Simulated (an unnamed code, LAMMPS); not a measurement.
# A frame of liquid Al2O3 from 2400 K, run at 300 K (105 atoms): a short ab initio trajectory, part 3 of 3

How do the atoms of a frame of liquid Al2O3 from 2400 K, run at 300 K (105 atoms) move, and what local order do they keep?

unnamed code; Kohn-Sham DFT, PBE, PAW (set soft_2), plane waves.

The cell: 42 Al and 63 O. The network of bonds at the start is that of the classical potential that made the cell. The cell was made at 2400 K but the dynamics is set to 300 K: the trajectory isn't one at 2400 K. Sampling is at Γ alone, for a cell whose shortest periodic width is 11 Å.

So far, density (g/cm³): step 5 (distances and neighbours late in the run) 2.92.

**6. Single point at the last frame**

The last frame is solved once more, with the analyses that the dynamics left out.

input.yaml reads:

```yaml
crystal:
  lattice:
    - [10.6756, 0.0, 0.0]
    - [0.0, 10.6756, 0.0]
    - [0.0, 0.0, 10.6756]
  atoms:
    - { symbol: Al, position: [0.67174, 0.89078, 0.59798] }
    - { symbol: Al, position: [0.76588, 0.22932, 0.18501] }
    - { symbol: Al, position: [0.22631, 0.59682, 0.18436] }
    - { symbol: Al, position: [0.15608, 0.34175, 0.32962] }
    - { symbol: Al, position: [0.31321, 0.84725, 0.24084] }
    - { symbol: Al, position: [0.70778, 0.8918, 0.13927] }
    - { symbol: Al, position: [0.01061, 0.62135, 0.74305] }
    - { symbol: Al, position: [0.89816, 0.52851, 0.18325] }
    - { symbol: Al, position: [0.83422, 0.00627, 0.3942] }
    - { symbol: Al, position: [0.0567, 0.10563, 0.28727] }
    - { symbol: Al, position: [0.13202, 0.48248, 0.98892] }
    - { symbol: Al, position: [0.25085, 0.23162, 0.08536] }
    - { symbol: Al, position: [0.4797, 0.35899, 0.75998] }
    - { symbol: Al, position: [0.07575, 0.8684, 0.78111] }
    - { symbol: Al, position: [0.5104, 0.34384, 0.07087] }
    - { symbol: Al, position: [0.4862, 0.08678, 0.18624] }
    - { symbol: Al, position: [0.37054, 0.4668, 0.4032] }
    - { symbol: Al, position: [0.01068, 0.52218, 0.46985] }
    - { symbol: Al, position: [0.44186, 0.63774, 0.63033] }
    - { symbol: Al, position: [0.69633, 0.46323, 0.38687] }
    - { symbol: Al, position: [0.54425, 0.23444, 0.39992] }
    - { symbol: Al, position: [0.19354, 0.97385, 0.99599] }
    - { symbol: Al, position: [0.53102, 0.64332, 0.2144] }
    - { symbol: Al, position: [0.74424, 0.61298, 0.60386] }
    - { symbol: Al, position: [0.03266, 0.82246, 0.25974] }
    - { symbol: Al, position: [0.23851, 0.24303, 0.83693] }
    - { symbol: Al, position: [0.27894, 0.19178, 0.57541] }
    - { symbol: Al, position: [0.6066, 0.67671, 0.84231] }
    - { symbol: Al, position: [0.43127, 0.5371, 0.95946] }
    - { symbol: Al, position: [0.34951, 0.89451, 0.74032] }
    - { symbol: Al, position: [0.39391, 0.97651, 0.47115] }
    - { symbol: Al, position: [0.99129, 0.35986, 0.74449] }
    - { symbol: Al, position: [0.48196, 0.87001, 0.98813] }
    - { symbol: Al, position: [0.12641, 0.97824, 0.50641] }
    - { symbol: Al, position: [0.77991, 0.72005, 0.3643] }
    - { symbol: Al, position: [0.9009, 0.02553, 0.97137] }
    - { symbol: Al, position: [0.85133, 0.75197, 0.95981] }
    - { symbol: Al, position: [0.75247, 0.23143, 0.91396] }
    - { symbol: Al, position: [0.89108, 0.09097, 0.6782] }
    - { symbol: Al, position: [0.72351, 0.31991, 0.61722] }
    - { symbol: Al, position: [0.79866, 0.5127, 0.88841] }
    - { symbol: Al, position: [0.22354, 0.70824, 0.52756] }
    - { symbol: O, position: [0.62591, 0.28791, 0.75426] }
    - { symbol: O, position: [0.78563, 0.01666, 0.56203] }
    - { symbol: O, position: [0.04783, 0.49918, 0.84838] }
    - { symbol: O, position: [0.64049, 0.62149, 0.33282] }
    - { symbol: O, position: [0.35284, 0.24161, 0.72339] }
    - { symbol: O, position: [0.84911, 0.8906, 0.058] }
    - { symbol: O, position: [0.27428, 0.34233, 0.47241] }
    - { symbol: O, position: [0.85283, 0.16394, 0.04731] }
    - { symbol: O, position: [0.27032, 0.46176, 0.27087] }
    - { symbol: O, position: [0.04566, 0.99038, 0.91801] }
    - { symbol: O, position: [0.42098, 0.14734, 0.47378] }
    - { symbol: O, position: [0.09747, 0.74134, 0.65079] }
    - { symbol: O, position: [0.57877, 0.99607, 0.08379] }
    - { symbol: O, position: [0.37479, 0.68402, 0.24682] }
    - { symbol: O, position: [0.81427, 0.08293, 0.82755] }
    - { symbol: O, position: [0.50917, 0.50432, 0.12554] }
    - { symbol: O, position: [0.65959, 0.2817, 0.05003] }
    - { symbol: O, position: [0.61988, 0.16465, 0.25859] }
    - { symbol: O, position: [0.78012, 0.41543, 0.24004] }
    - { symbol: O, position: [0.0089, 0.49468, 0.63399] }
    - { symbol: O, position: [0.46419, 0.69623, 0.93] }
    - { symbol: O, position: [0.27357, 0.00936, 0.60993] }
    - { symbol: O, position: [0.14368, 0.22924, 0.20105] }
    - { symbol: O, position: [0.84066, 0.5712, 0.43372] }
    - { symbol: O, position: [0.01977, 0.98823, 0.65355] }
    - { symbol: O, position: [0.88756, 0.13939, 0.29104] }
    - { symbol: O, position: [0.71584, 0.79349, 0.88022] }
    - { symbol: O, position: [0.36855, 0.61537, 0.48271] }
    - { symbol: O, position: [0.907, 0.7147, 0.24596] }
    - { symbol: O, position: [0.12745, 0.62774, 0.42521] }
    - { symbol: O, position: [0.13247, 0.13215, 0.43821] }
    - { symbol: O, position: [0.0049, 0.39693, 0.36398] }
    - { symbol: O, position: [0.22114, 0.89112, 0.84291] }
    - { symbol: O, position: [0.33274, 0.90442, 0.07283] }
    - { symbol: O, position: [0.33314, 0.76307, 0.64808] }
    - { symbol: O, position: [0.09316, 0.9818, 0.18111] }
    [... 21 atom lines left out ...]
    - { symbol: O, position: [0.876, 0.256, 0.64722] }
    - { symbol: O, position: [0.5976, 0.70161, 0.67369] }
    - { symbol: O, position: [0.05803, 0.51813, 0.13214] }
    - { symbol: O, position: [0.66861, 0.47107, 0.56197] }
    - { symbol: O, position: [0.52809, 0.92645, 0.54999] }
    - { symbol: O, position: [0.98909, 0.93355, 0.3934] }
kpoints:
  mp_grid: { grid: [1, 1, 1] }
hamiltonian:
  xc: pbe
scf:
  occupations: { method: fermi_dirac, width: 0.207 }
output:
  forces: true
  stress: true
  populations: true
  dos:
    method: { smearing: { sigma: 0.1 } }
    de: 0.1
    projected: { site_lists: { Al: [Al], O: [O] } }
  eigenvalues: true
  write_density: true
  write_potential: true
  volumetric_format: npy
```

The run is started by

```bash
$ dft run input.yaml --threads 4 --pin off --max-ram 8192MiB --backend cpu --events-out ev --progress --plain --runs-dir out
```

Numbers of over 12 decimals in the logs are rounded to 6 here.

The log of the run:

```text
[...]
Crystal: 105 atoms, lattice volume = 1216.681 Å³
Basis set: ecut = 420 eV, 23847 PW (Γ), exchange–correlation on 144×144×144 points (8 copies of the dense FFT grid, shifted against one another)
Bands: 372, of which v1, the nominal top of the filled ones, is band 252 counted from 1 (251 counted from 0)
Symmetry: 1 space group operations
[...]
k-points: 1
[...]
SCF iter   1: F=—  HF=-58456.401133 eV  |F-HF|=—  |Δ(HF+E_count)|=         —  Δρ=2.48e-3  dr2=9.06e-2  ethr=1.77e-3  ⟨swp⟩=5.0  Hψ=1588  notcnv=0  defer=46
[...]
SCF iter   9: F=-58456.406016 eV  HF=-58456.406016 eV  |F-HF|=1.03e-8  |Δ(HF+E_count)|=   8.15e-8  Δρ=1.99e-6  dr2=4.15e-8  ethr=1.98e-11  ⟨swp⟩=21.0  Hψ=3042  notcnv=0
SCF 1 converged in 9 iterations: F = -58456.406016 eV  dr2 = 4.15e-8
[...]
SCF converged after 9 iterations
Free energy (F): -58456.406016 eV
[...]
Internal energy: -58456.396397 eV  (E = F + TS)
E sigma→0 (E₀):  -58456.401207 eV
Entropy (-TS):   -0.009619 eV (-0.092 meV/atom)
Fermi energy:    6.374515 eV
[...]
--- Forces (eV/Å), atoms counted from 1 ---
  atom   1  Al     0.10132593    -0.53069376    -0.07780735
  atom   2  Al     0.43394322     0.17973793     0.37592838
  atom   3  Al     0.47555044     0.18445391     0.92991285
  atom   4  Al     0.88967148     1.05830321     1.24858806
  atom   5  Al    -0.75651707    -1.06099209    -0.83747135
  atom   6  Al    -2.58121517     0.36187186     0.81960552
  atom   7  Al    -0.24261847     0.97453131    -0.48565670
  atom   8  Al     0.84822140     1.09127220    -0.13447422
  atom   9  Al     0.23181512     0.86745297     0.00235389
  atom  10  Al    -0.60290896    -0.14986519    -0.71327947
  atom  11  Al    -1.04591233    -0.06905426    -0.80480528
  atom  12  Al     0.95980702    -0.34378160    -1.26628595
  atom  13  Al    -0.73703841    -0.14737275     0.48890474
  atom  14  Al    -1.65971389     0.53835837    -1.19416544
[...]
atom 104  O     -1.27848133     0.02254716    -0.54208155
  atom 105  O      0.80767354    -0.56953523     0.04820018
  max |Σ_I F_I| component: 1.43e-4 eV/Å
--- Stress (GPa, compression-positive) ---
       -1.574656      -1.317265       1.143472
       -1.317269      -1.473255       1.639632
        1.143485       1.639630      -2.463307
  P = ⅓ Tr σ = -1.8371 GPa (-18.371 kbar)
--- Band table (eV) ---
[...]
--- Löwdin populations: 105 sites ---
  site symbol       q [e]
     0     Al      1.5623
     1     Al      1.6635
     2     Al      1.6431
[...]
104      O      6.8007
  spilling = 0.008480 (of n_electrons = 504.000000)
```

The job ended after 21 s (4 threads of Arm Neoverse V2, shared host; peak memory 1.5 GiB; 80 s of CPU time).

The run gave:

```
free energy                                      : -58456.4060 eV
free energy per atom                             : -556.7277 eV/atom
SCF cycles                                       : 9
pressure                                         : -1.837 GPa
r.m.s. force component                           : 0.7746 eV/Å
longest force                                    : 2.845 eV/Å
Fermi energy                                     : 6.375 eV
gap (highest filled to lowest empty level) : 2.903 eV
spilling of the projection                       : 0.00848
```

Neighbours are counted within 2.48 Å (O-Al), the cutoffs taken from the dynamics.

Length of the force by element and coordination:

```
element  coordination  atoms  mean length of the force (eV/Å)  spread  least  most
     Al           all     42                             1.27   0.502  0.546  2.73
     Al             4     24                             1.39   0.524  0.546  2.73
     Al             5     15                             1.10   0.417  0.602  2.11
     Al             6      3                             1.11   0.428  0.791  1.72
      O           all     63                             1.18   0.608  0.285  2.85
      O             2      5                             1.32   0.368  0.872  1.97
      O             3     53                             1.19   0.636  0.285  2.85
      O             4      5                            0.880   0.357  0.314  1.37
```

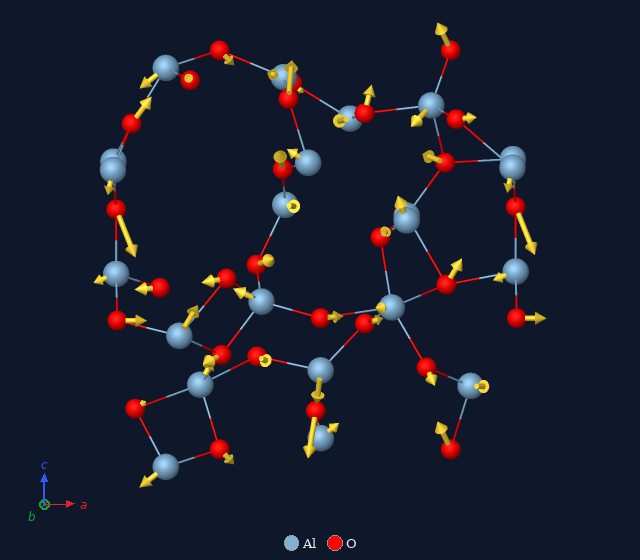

Forces as arrows; the longest in the cell is 2.85 eV/Å. Drawn is a slice 4 Å thick, seen along the normal of the ac plane.

Löwdin charges by element and coordination (they lack the spilled electrons, 0.041 e an atom on average):

```
element  coordination  atoms  mean charge (e)  spread   least    most
     Al           all     42             1.34  0.0301    1.28    1.44
     Al             4     24             1.36  0.0295    1.29    1.44
     Al             5     15             1.33  0.0191    1.28    1.36
     Al             6      3             1.31  0.0045    1.31    1.32
      O           all     63           -0.828   0.019  -0.867  -0.779
      O             2      5           -0.851   0.011  -0.867  -0.835
      O             3     53           -0.829  0.0152  -0.867  -0.788
      O             4      5           -0.791  0.0099  -0.801  -0.779
```

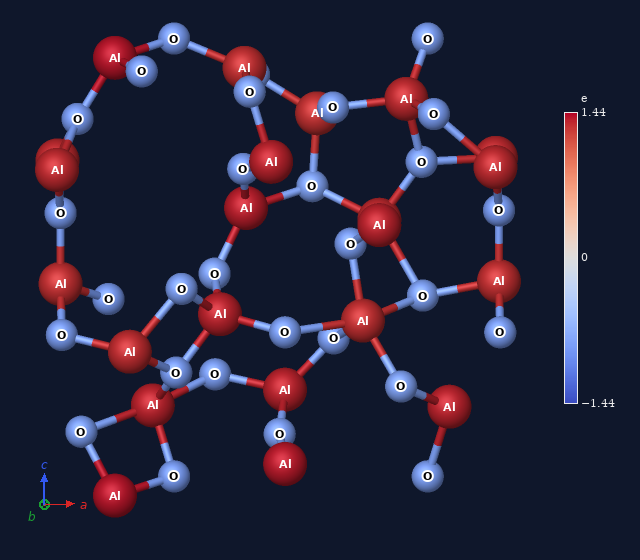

Atoms coloured by Löwdin charge. Drawn is a slice 4 Å thick, seen along the normal of the ac plane.

Density of states as counts of states in windows of 1 eV (from the Fermi level), total and the larger projections:

```
from (eV)  to (eV)  total   O p  Al p  Al s
      -10       -9    0.0   0.0   0.0   0.0
       -9       -8   14.5  10.7   1.0   2.5
       -8       -7   39.5  29.7   3.2   5.5
       -7       -6   50.3  39.3   6.7   2.9
       -6       -5   62.3  51.4   7.5   1.7
       -5       -4   68.7  60.7   5.5   0.9
       -4       -3   76.6  71.4   3.1   0.4
       -3       -2   57.0  54.5   1.3   0.1
       -2       -1    9.1   8.7   0.2   0.0
       -1        1    0.0   0.0   0.0   0.0
        1        2    2.0   0.0   0.1   1.2
        2        3    2.0   0.3   0.7   0.7
        3        4   12.0   2.0   4.3   2.9
        4        5   22.2   3.5  10.2   4.1
```

Between -21 and -10 eV lie 126 more states.

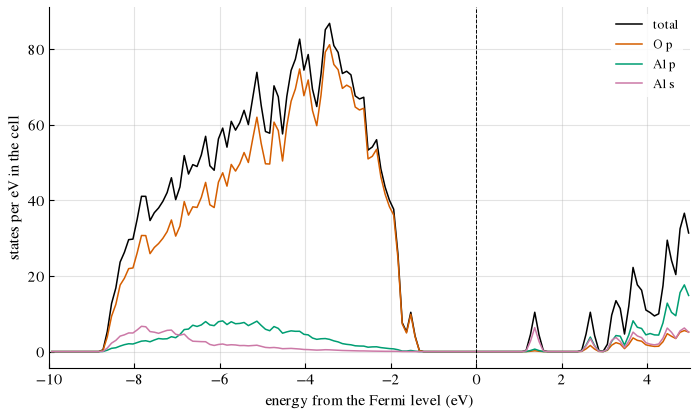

Total and projected density of states, with the broadening of the input.

The levels nearest the highest filled one (over half full), pooled over k-points and spins:

```
level less the highest filled one (eV)  occupation
                                -0.478           2
                                -0.443           2
                                -0.413           2
                                -0.325           2
                                -0.296           2
                                     0        2.00
                                  2.90       0.003
                                  4.20           0
                                  4.74           0
                                  4.89           0
                                  5.17           0
                                  5.20           0
```

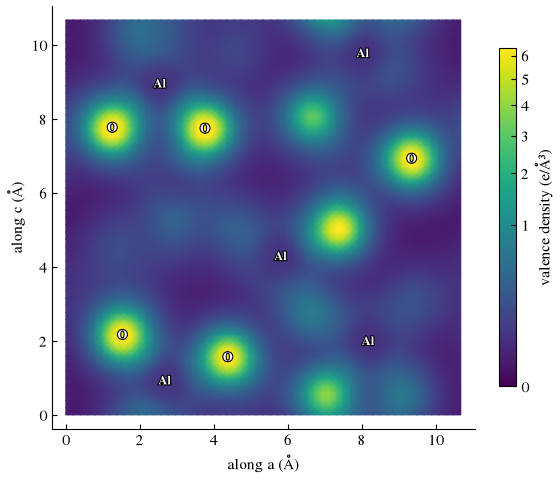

Valence density in the ac plane at fractional y = 0.242, with atoms of Al and O within 0.2 Å of it. It is the smooth field of the valence electrons, not physical close to the nuclei. The colour scale is stretched toward low values.

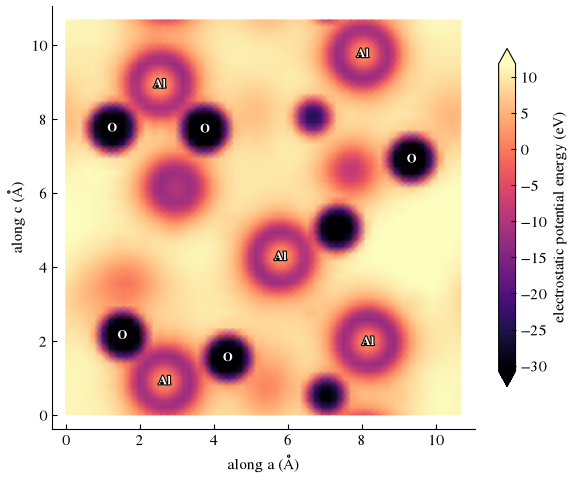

Electrostatic potential energy in the ac plane at fractional y = 0.242, with atoms of Al and O within 0.2 Å of it. With pseudopotentials it is smooth inside the atoms' cores, unlike the true potential.

Mean Löwdin charges: Al +1.34, O -0.83 e (they miss 0.85 % of the electrons, so they add up to more than the cell's charge). The largest share in the top eV of filled states is O p (97 % of the projected weight), and in the lowest eV of empty states Al s (63 % of the projected weight).

The surroundings of Al1, whose charge lies farthest from its element's mean, nearest first, numbered as they follow in the input and with coordinates relative to it.

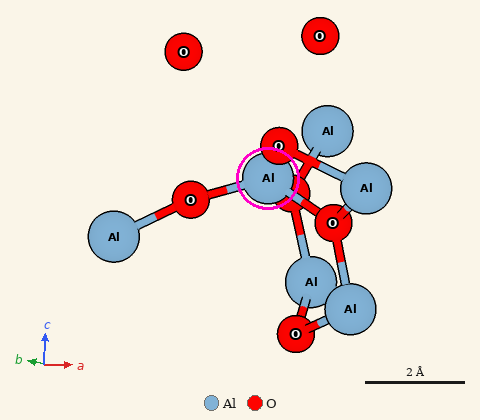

The atoms of the table, within 3.4 Å (arrows a, b, c point along x, y, z); some may hide others; the central atom is ringed.

```
atom      x      y      z  distance (Å)  bonds  Löwdin charge (e)     Fx     Fy  Fz (eV/Å)
 Al1   0.00   0.00   0.00          0.00      4               1.44   0.10  -0.53      -0.08
O104  -1.53   0.38  -0.51          1.66      2              -0.87  -1.28   0.02      -0.54
 O91   0.91  -1.30  -0.78          1.77      3              -0.84   0.70  -0.45       0.07
 O44   1.22   1.34  -0.38          1.85      3              -0.81  -0.36  -0.34      -0.44
O101  -0.79  -2.02   0.81          2.31      4              -0.80  -0.12  -0.63      -0.26
 Al9   1.73   1.23  -2.18          3.04      4               1.37   0.23   0.87       0.00
Al24   0.77  -2.97   0.06          3.07      5               1.33  -0.25   0.94       0.02
 O89  -1.97   0.25   2.51          3.20      2              -0.86  -1.14   0.76      -1.41
 O69   0.47  -1.04   3.01          3.22      2              -0.84  -0.02  -0.87      -0.10
 O87   0.87   0.04  -3.16          3.28      3              -0.83  -0.60  -0.22       0.36
Al39   2.34   2.14   0.86          3.28      4               1.36  -0.35   0.11      -0.40
Al35   1.15  -1.82  -2.49          3.30      5               1.31   0.04   0.63      -0.20
Al31  -2.97   0.92  -1.35          3.39      5               1.32   0.33   0.47      -0.31
```

The column of bonds counts only the pairs O-Al within 2.48 Å; other neighbours, such as metal atoms beside each other in a compound, aren't counted, and periodic images can show an atom twice.

**7. What came out**

| Quantity | Value |
| --- | --- |
| mean temperature, second half | 611.5 K |
| temperature swing, second half | 73.01 K |
| free energy per atom | -556.7277 eV/atom |
| pressure | -1.837 GPa |
| r.m.s. force component | 0.7746 eV/Å |
| gap (highest filled to lowest empty level) | 2.903 eV |
| wall time of the 3 DFT runs | 43 min |

Over the second half of 270 fs the temperature averages 612 K, falling from about 680 to 531 K (means over the first and last quarter of that half). The mean temperature of 612 K lies well off the 300 K of the input, so the thermostat hasn't yet brought the run to equilibrium. The count of bonds goes from 184 in the first frame to 189 in the last, by one set of cutoffs: 12 pairs passed out of them and 17 came within. The run spans 0.27 ps, too short for its means to be equilibrium values. With the cutoffs above, 57 % of Al atoms have 4 and 84 % of O atoms have 3 bonded neighbours. 8 % of the oxygens bridge two formers (Al) and 0 % are non-bridging; 84 % join three; 8 % join four.

Between filled and empty levels lie 2.90 eV (at Γ alone); a semilocal functional tends to put such gaps too low. In a disordered cell it changes from sample to sample and from frame to frame.

Caveats: The starting topology of bonds comes from the classical model; in DFT 12 of its 184 bonded pairs passed out of the cutoffs and 17 came within them. The pressure of -1.8 GPa is that of one thermal frame at a volume set beforehand, without the kinetic term.

[Logs are printed without paths, hosts, clocks, repeated set-up lines and the standing remarks that a program may print on its own settings, such as how far it seeks lower states.]

[Hosts, paths, dates, database ids (printed as entryN), source tags and the programs' standing remarks are cut or masked in the printed files.]
